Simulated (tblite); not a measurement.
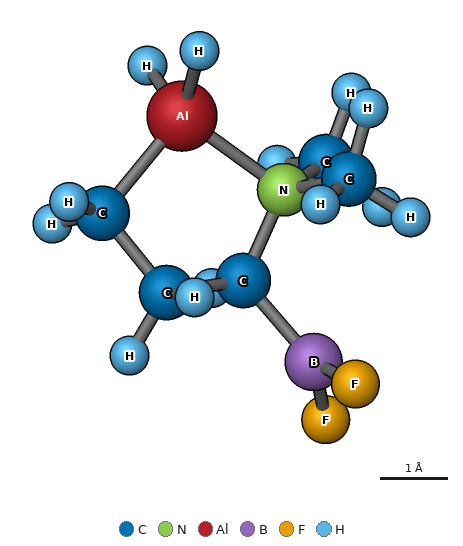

**Figure 1.** The structure as given in the input (ball-and-stick view, seen at a tilt). Sticks mark near contacts.

## Geometry relaxation of C$_{5}$H$_{13}$AlBF$_{2}$N (part 1 of 4)

C$_{5}$H$_{13}$AlBF$_{2}$N, computed with GFN2-xTB geometry optimisation, gas phase (tblite 0.8.0).

It belongs to a series of runs on one base structure; here: H on C replaced by BF2.

### What the program printed
```
step      E/eV     max force
  0    -873.24571    3.652
  1    -873.83098    2.376
  2    -874.10649    3.186
  3    -874.23172    0.833
  4    -874.30286    0.532
  5    -874.35560    0.783
  6    -874.38074    0.580
  7    -874.40632    0.291
  8    -874.42314    0.312
  9    -874.43744    0.280
 10    -874.44690    0.228
 11    -874.45442    0.216
 12    -874.46088    0.198
 13    -874.46814    0.263
 14    -874.47538    0.232
 15    -874.47993    0.140
 16    -874.48175    0.087
 17    -874.48278    0.078
 18    -874.48388    0.093
 19    -874.48494    0.071
 20    -874.48581    0.076
 21    -874.48658    0.057
 22    -874.48749    0.069
 23    -874.48855    0.074
 24    -874.48959    0.080
 25    -874.49051    0.083
 26    -874.49141    0.069
 27    -874.49231    0.073
 28    -874.49305    0.051
 29    -874.49357    0.047
 30    -874.49397    0.040
 31    -874.49434    0.050
 32    -874.49467    0.043
 33    -874.49497    0.042
 34    -874.49532    0.044
 35    -874.49584    0.056
 36    -874.49660    0.078
 37    -874.49753    0.076
 38    -874.49842    0.066
 39    -874.49913    0.066
 40    -874.49975    0.048
 41    -874.50037    0.051
 42    -874.50098    0.052
 43    -874.50159    0.056
 44    -874.50226    0.062
 45    -874.50301    0.066
 46    -874.50375    0.060
 47    -874.50445    0.063
 48    -874.50517    0.061
 49    -874.50598    0.066
 50    -874.50686    0.062
 51    -874.50772    0.072
 52    -874.50862    0.084
 53    -874.50962    0.078
 54    -874.51072    0.064
 55    -874.51190    0.066
 56    -874.51313    0.115
 57    -874.51410    0.143
 58    -874.51565    0.116
 59    -874.51746    0.118
 60    -874.52018    0.108
 61    -874.52358    0.172
 62    -874.52844    0.218
 63    -874.52632    0.480
 64    -874.53426    0.120
 65    -874.53649    0.087
 66    -874.54063    0.126
 67    -874.54192    0.096
 68    -874.54600    0.081
 69    -874.54818    0.110
 70    -874.55095    0.123
 71    -874.55268    0.201
 72    -874.55481    0.118
 73    -874.55661    0.089
 74    -874.55846    0.085
 75    -874.55983    0.101
 76    -874.56167    0.106
 77    -874.56339    0.114
 78    -874.56551    0.121
 79    -874.56792    0.094
 80    -874.57047    0.110
 81    -874.57224    0.149
 82    -874.57382    0.098
 83    -874.57497    0.064
 84    -874.57597    0.060
 85    -874.57647    0.051
 86    -874.57709    0.049
 87    -874.57765    0.051
 88    -874.57819    0.046
 89    -874.57863    0.057
 90    -874.57911    0.058
 91    -874.57971    0.066
 92    -874.58044    0.059
 93    -874.58109    0.050
 94    -874.58158    0.053
 95    -874.58204    0.048
 96    -874.58251    0.049
 97    -874.58292    0.036
 98    -874.58315    0.039
 99    -874.58328    0.028
100    -874.58341    0.026
101    -874.58356    0.023
102    -874.58370    0.031
103    -874.58382    0.031
104    -874.58394    0.028
105    -874.58407    0.026
106    -874.58417    0.020
107    -874.58424    0.021
108    -874.58432    0.018
109    -874.58442    0.023
110    -874.58456    0.023
111    -874.58469    0.022
112    -874.58481    0.029
113    -874.58496    0.032
114    -874.58518    0.034
115    -874.58549    0.038
116    -874.58576    0.038
117    -874.58596    0.031
118    -874.58612    0.028
119    -874.58631    0.030
120    -874.58651    0.028
121    -874.58665    0.030
122    -874.58676    0.025
123    -874.58687    0.024
124    -874.58700    0.020
125    -874.58713    0.024
126    -874.58724    0.024
127    -874.58736    0.027
128    -874.58749    0.026
129    -874.58763    0.024
130    -874.58773    0.036
131    -874.58783    0.036
132    -874.58794    0.029
133    -874.58804    0.021
134    -874.58810    0.015
135    -874.58814    0.018
136    -874.58817    0.014
137    -874.58821    0.015
138    -874.58825    0.010
```

### Trajectory as extended XYZ (Å, eV, eV/Å), 36 of the 139 frames kept, from step=0 to step=138
```
23
Properties=species:S:1:pos:R:3:forces:R:3 step=0 energy=-873.24571
C     1.5777    0.2559    1.3360   -0.4340   0.4880   0.0740
N     0.6915   -0.0574    0.1783    0.8950   0.5580   0.4110
C     1.4738    0.0483   -1.0711   -0.2390   0.5830  -0.3610
Al    0.0238   -1.8487    0.3330    0.3060  -2.9220   0.6630
C    -1.8238   -1.4127   -0.0806   -0.0620   0.0860  -0.0900
C    -1.7085    0.0401   -0.5549   -0.7590   0.1850  -0.4800
C    -0.5593    0.7577    0.2090    0.0950   1.1400   0.5470
B    -0.3884    2.2839   -0.2903   -0.3440   1.9910  -1.0170
F    -0.1860    2.5640   -1.6953   -0.4620  -0.1650   3.6120
F    -0.6120    3.3684    0.6334    0.6420  -2.4110  -2.6670
H     1.0322    0.1211    2.3024    0.2670  -0.0940  -0.8010
H     2.4642   -0.4007    1.3502   -0.4860   0.1650  -0.1700
H     1.9098    1.3158    1.2944   -0.0780  -0.4540  -0.0430
H     2.2957   -0.6936   -1.1083   -0.6190   0.1770   0.2300
H     0.8151   -0.1068   -1.9612    0.4400  -0.0020   0.7670
H     1.9318    1.0560   -1.1575   -0.2230  -0.3510  -0.0010
H     0.6648   -2.8136   -0.7593    0.2430   0.4460   0.0910
H     0.1567   -2.4037    1.8376    0.2850   0.4810  -0.2340
H    -2.4424   -1.4772    0.8373   -0.1900   0.0160  -0.6350
H    -2.2319   -2.0567   -0.8830   -0.3290   0.4400   0.4940
H    -2.6740    0.5681   -0.3736    0.6800   0.0720  -0.2060
H    -1.5052    0.0616   -1.6453   -0.1030   0.0900   0.5440
H    -0.9102    0.8573    1.2789    0.4750  -0.5180  -0.7290
23
Properties=species:S:1:pos:R:3:forces:R:3 step=4 energy=-874.30286
C     1.5658    0.2745    1.3272   -0.0920   0.0480  -0.1150
N     0.7010   -0.0369    0.1867   -0.1460  -0.1830  -0.0160
C     1.4639    0.0714   -1.0613   -0.0800   0.0850   0.0930
Al    0.0244   -1.9963    0.3642   -0.1350  -0.3140   0.0110
C    -1.8070   -1.4035   -0.0814    0.0740   0.0090   0.0200
C    -1.7089    0.0514   -0.5559    0.1270   0.0110   0.0360
C    -0.5515    0.7936    0.2064    0.0110  -0.5280   0.0660
B    -0.4121    2.2808   -0.3024   -0.0120   0.1850  -0.1740
F    -0.1998    2.5901   -1.5680   -0.0080   0.1730   0.2490
F    -0.5847    3.3036    0.5166    0.0490  -0.0380  -0.3060
H     1.0350    0.1134    2.2658   -0.1320  -0.0350  -0.0800
H     2.4335   -0.3905    1.3366   -0.1100  -0.0050  -0.1680
H     1.9126    1.3092    1.2937    0.0530   0.1280  -0.0130
H     2.2565   -0.6831   -1.0905   -0.1570  -0.0050   0.2030
H     0.8248   -0.1084   -1.9248   -0.1280   0.0040   0.1240
H     1.9264    1.0550   -1.1625   -0.0060   0.1290  -0.0220
H     0.6954   -2.7969   -0.7615    0.4110  -0.0750  -0.1140
H     0.1853   -2.3808    1.8406    0.3390   0.0120   0.3100
H    -2.4618   -1.4734    0.7993   -0.1570   0.0970  -0.1590
H    -2.2628   -2.0297   -0.8593   -0.2380   0.2410   0.0500
H    -2.6491    0.5864   -0.3839    0.1550   0.1610  -0.0180
H    -1.5089    0.0698   -1.6273    0.0500   0.0810  -0.0200
H    -0.8826    0.8272    1.2517    0.1330  -0.1830   0.0430
23
Properties=species:S:1:pos:R:3:forces:R:3 step=8 energy=-874.42314
C     1.5511    0.2821    1.3138    0.0190  -0.0810   0.0300
N     0.6910   -0.0610    0.1872   -0.0350   0.1550  -0.0060
C     1.4492    0.0833   -1.0500   -0.0380  -0.1010  -0.0130
Al    0.0100   -2.0734    0.3734    0.1210   0.1010   0.0260
C    -1.8079   -1.4043   -0.0821   -0.1350  -0.0370  -0.0410
C    -1.6927    0.0486   -0.5560    0.0580   0.0500  -0.0120
C    -0.5472    0.7577    0.2108    0.0340   0.3100  -0.0050
B    -0.4151    2.2714   -0.3108    0.0710  -0.1360   0.1200
F    -0.1958    2.6235   -1.5553    0.0380  -0.0940  -0.2260
F    -0.5804    3.3098    0.4787   -0.0690   0.0500   0.1820
H     1.0127    0.1089    2.2446   -0.0220   0.0290   0.0120
H     2.4099   -0.3888    1.3040    0.0480  -0.0190  -0.0100
H     1.9127    1.3203    1.2869   -0.1470  -0.1080  -0.0780
H     2.2260   -0.6811   -1.0528    0.0630  -0.0060  -0.0240
H     0.8007   -0.1064   -1.9006   -0.0720   0.0160  -0.0390
H     1.9165    1.0710   -1.1612   -0.1410  -0.0840   0.0870
H     0.7758   -2.8067   -0.7747    0.1480  -0.0070   0.1460
H     0.2546   -2.3750    1.8900    0.1790  -0.0100  -0.0750
H    -2.4932   -1.4520    0.7728   -0.0680   0.0900   0.1050
H    -2.3133   -1.9858   -0.8558   -0.1660  -0.0180  -0.1760
H    -2.6147    0.6158   -0.3866    0.0360   0.0040   0.0130
H    -1.4964    0.0846   -1.6282    0.0920  -0.0170  -0.0240
H    -0.8583    0.7844    1.2619   -0.0160  -0.0850   0.0080
23
Properties=species:S:1:pos:R:3:forces:R:3 step=12 energy=-874.46088
C     1.5457    0.2706    1.3114   -0.0170   0.0030  -0.0150
N     0.6814   -0.0580    0.1877    0.0030  -0.1800   0.0160
C     1.4354    0.0718   -1.0493   -0.0200   0.0130  -0.0050
Al    0.0210   -2.0706    0.3763   -0.0720   0.0590  -0.0380
C    -1.8299   -1.4081   -0.0908    0.0630   0.0660  -0.0170
C    -1.6802    0.0542   -0.5592   -0.0480  -0.0130  -0.0140
C    -0.5426    0.7726    0.2159   -0.0290  -0.1950   0.0160
B    -0.4029    2.2763   -0.3077   -0.0460   0.0430   0.0070
F    -0.1908    2.6097   -1.5664   -0.0010  -0.0580   0.1700
F    -0.5894    3.3106    0.4887    0.0110  -0.0240  -0.0690
H     1.0020    0.1104    2.2419    0.0480  -0.0470   0.0160
H     2.4105   -0.3935    1.2921   -0.0250  -0.0090   0.0450
H     1.8886    1.3097    1.2710    0.0110   0.0360  -0.0060
H     2.2247   -0.6820   -1.0461   -0.0530   0.0050  -0.0750
H     0.7800   -0.1055   -1.8992    0.0220  -0.0610   0.0000
H     1.8884    1.0636   -1.1466   -0.0110   0.0230  -0.0210
H     0.8338   -2.8109   -0.7472    0.0450   0.0600   0.1670
H     0.3155   -2.3751    1.8916    0.0820   0.0350  -0.1340
H    -2.5124   -1.4273    0.7763    0.0640   0.0180  -0.0960
H    -2.3588   -1.9659   -0.8789    0.0020   0.1100   0.1050
H    -2.5965    0.6272   -0.3878   -0.0310   0.0170  -0.0670
H    -1.4731    0.0870   -1.6308    0.0470   0.0030   0.0290
H    -0.8549    0.7604    1.2672   -0.0440   0.0990  -0.0140
23
Properties=species:S:1:pos:R:3:forces:R:3 step=16 energy=-874.48175
C     1.5406    0.2621    1.3083    0.0130   0.0030   0.0220
N     0.6740   -0.0783    0.1905    0.0170   0.0330   0.0070
C     1.4221    0.0643   -1.0489    0.0020   0.0030  -0.0250
Al    0.0176   -2.0602    0.3725   -0.0090  -0.0390  -0.0090
C    -1.8332   -1.3979   -0.1002   -0.0190   0.0090   0.0050
C    -1.6779    0.0602   -0.5639   -0.0080   0.0110  -0.0320
C    -0.5439    0.7601    0.2214   -0.0180   0.0290   0.0480
B    -0.4040    2.2672   -0.2939    0.0090  -0.0280   0.0090
F    -0.1858    2.5907   -1.5503    0.0210   0.0050  -0.0320
F    -0.5947    3.3099    0.4870   -0.0160  -0.0140   0.0310
H     1.0062    0.1016    2.2436    0.0080  -0.0280   0.0130
H     2.4078   -0.3982    1.2956    0.0010   0.0050   0.0030
H     1.8726    1.3054    1.2584    0.0230  -0.0120   0.0050
H     2.2157   -0.6825   -1.0604   -0.0040  -0.0180  -0.0190
H     0.7706   -0.1181   -1.8997   -0.0270  -0.0340  -0.0080
H     1.8651    1.0608   -1.1407   -0.0080   0.0120  -0.0310
H     0.8795   -2.7999   -0.6935    0.0350   0.0080  -0.0200
H     0.3701   -2.3662    1.8620   -0.0160   0.0380   0.0320
H    -2.5122   -1.4078    0.7656    0.0350  -0.0010   0.0660
H    -2.3895   -1.9360   -0.8779    0.0170  -0.0160  -0.0110
H    -2.5938    0.6377   -0.4047   -0.0210   0.0150  -0.0790
H    -1.4484    0.0888   -1.6291    0.0030   0.0310  -0.0510
H    -0.8631    0.7634    1.2683   -0.0360  -0.0110   0.0780
23
Properties=species:S:1:pos:R:3:forces:R:3 step=20 energy=-874.48581
C     1.5419    0.2610    1.3107    0.0000  -0.0100  -0.0160
N     0.6737   -0.0770    0.1926   -0.0280  -0.0010   0.0030
C     1.4183    0.0635   -1.0521   -0.0340  -0.0080   0.0240
Al    0.0156   -2.0639    0.3702    0.0300   0.0360   0.0060
C    -1.8354   -1.3937   -0.1016    0.0260  -0.0030  -0.0130
C    -1.6786    0.0639   -0.5700    0.0110   0.0010   0.0140
C    -0.5484    0.7603    0.2302   -0.0020  -0.0080  -0.0350
B    -0.4033    2.2635   -0.2905   -0.0100   0.0230   0.0120
F    -0.1808    2.5868   -1.5477    0.0100  -0.0130   0.0440
F    -0.5988    3.3054    0.4910   -0.0090   0.0040   0.0050
H     1.0094    0.0944    2.2465    0.0090   0.0080  -0.0070
H     2.4086   -0.3989    1.2970    0.0160  -0.0120  -0.0140
H     1.8757    1.3033    1.2589    0.0110  -0.0020   0.0320
H     2.2118   -0.6849   -1.0670   -0.0210   0.0220   0.0140
H     0.7639   -0.1273   -1.9002   -0.0160   0.0020   0.0240
H     1.8593    1.0615   -1.1482   -0.0200  -0.0300  -0.0360
H     0.8943   -2.7961   -0.6884    0.0100  -0.0030  -0.0180
H     0.3742   -2.3560    1.8630   -0.0390   0.0190   0.0170
H    -2.5030   -1.4041    0.7754    0.0310   0.0160  -0.0180
H    -2.3915   -1.9340   -0.8778   -0.0220  -0.0080   0.0210
H    -2.5976    0.6422   -0.4258    0.0100  -0.0020  -0.0280
H    -1.4426    0.0955   -1.6363    0.0270  -0.0020   0.0410
H    -0.8715    0.7617    1.2802    0.0110  -0.0280  -0.0700
23
Properties=species:S:1:pos:R:3:forces:R:3 step=24 energy=-874.48959
C     1.5439    0.2575    1.3102    0.0070   0.0110   0.0140
N     0.6687   -0.0754    0.1957    0.0480  -0.0100  -0.0060
C     1.4055    0.0601   -1.0516    0.0220  -0.0020  -0.0470
Al    0.0227   -2.0587    0.3686    0.0090   0.0080  -0.0130
C    -1.8306   -1.3904   -0.1070    0.0140  -0.0080  -0.0050
C    -1.6766    0.0670   -0.5755    0.0050  -0.0270  -0.0430
C    -0.5530    0.7604    0.2315    0.0140  -0.0040   0.0180
B    -0.4054    2.2629   -0.2808   -0.0050   0.0070   0.0180
F    -0.1710    2.5808   -1.5360    0.0150   0.0410  -0.0100
F    -0.6068    3.3040    0.4986   -0.0140   0.0340   0.0140
H     1.0153    0.0884    2.2476   -0.0010  -0.0010   0.0020
H     2.4119   -0.4029    1.2928   -0.0330  -0.0030  -0.0340
H     1.8814    1.2992    1.2677   -0.0050  -0.0010  -0.0080
H     2.2021   -0.6829   -1.0693    0.0070  -0.0310   0.0280
H     0.7490   -0.1383   -1.8947   -0.0500  -0.0200  -0.0090
H     1.8456    1.0551   -1.1658   -0.0200   0.0290   0.0090
H     0.9138   -2.7919   -0.6858   -0.0190   0.0140   0.0240
H     0.3676   -2.3388    1.8686   -0.0380   0.0060  -0.0010
H    -2.4836   -1.3948    0.7812    0.0170   0.0050  -0.0140
H    -2.4010   -1.9332   -0.8716   -0.0090   0.0170   0.0230
H    -2.5987    0.6466   -0.4553    0.0180  -0.0200   0.0530
H    -1.4264    0.1010   -1.6360    0.0400  -0.0400  -0.0570
H    -0.8791    0.7512    1.2769   -0.0220  -0.0040   0.0440
23
Properties=species:S:1:pos:R:3:forces:R:3 step=28 energy=-874.49305
C     1.5468    0.2568    1.3104   -0.0040   0.0010  -0.0210
N     0.6704   -0.0728    0.1965   -0.0400   0.0270   0.0020
C     1.3974    0.0566   -1.0580   -0.0130   0.0010   0.0340
Al    0.0305   -2.0517    0.3659   -0.0390  -0.0190   0.0190
C    -1.8218   -1.3896   -0.1133   -0.0080  -0.0010  -0.0060
C    -1.6695    0.0651   -0.5876    0.0470   0.0110   0.0160
C    -0.5545    0.7593    0.2346   -0.0050   0.0150  -0.0030
B    -0.4083    2.2667   -0.2696    0.0100   0.0100  -0.0020
F    -0.1596    2.5861   -1.5231   -0.0010   0.0330   0.0360
F    -0.6172    3.3091    0.5074   -0.0140  -0.0150  -0.0010
H     1.0202    0.0835    2.2485    0.0020  -0.0050  -0.0100
H     2.4097   -0.4081    1.2814    0.0150  -0.0060   0.0060
H     1.8870    1.2970    1.2747    0.0010   0.0160  -0.0260
H     2.1948   -0.6868   -1.0658   -0.0030   0.0110  -0.0380
H     0.7268   -0.1523   -1.8897    0.0420  -0.0200   0.0130
H     1.8293    1.0544   -1.1817   -0.0060  -0.0090  -0.0090
H     0.9248   -2.7859   -0.6812    0.0070   0.0000   0.0210
H     0.3478   -2.3223    1.8747   -0.0180  -0.0030  -0.0120
H    -2.4612   -1.3855    0.7842    0.0100   0.0070   0.0220
H    -2.4113   -1.9315   -0.8617   -0.0060  -0.0060  -0.0290
H    -2.5935    0.6434   -0.4695    0.0360  -0.0320  -0.0010
H    -1.4046    0.0959   -1.6463   -0.0180  -0.0140   0.0060
H    -0.8891    0.7395    1.2792    0.0060  -0.0030  -0.0160
```

Run time: the GFN2-xTB geometry optimisation behind this (23 atoms in its input) took 1.2 s of wall time on one thread of Arm Neoverse V2, with a peak memory of 0.18 GiB. The host was shared with other jobs.
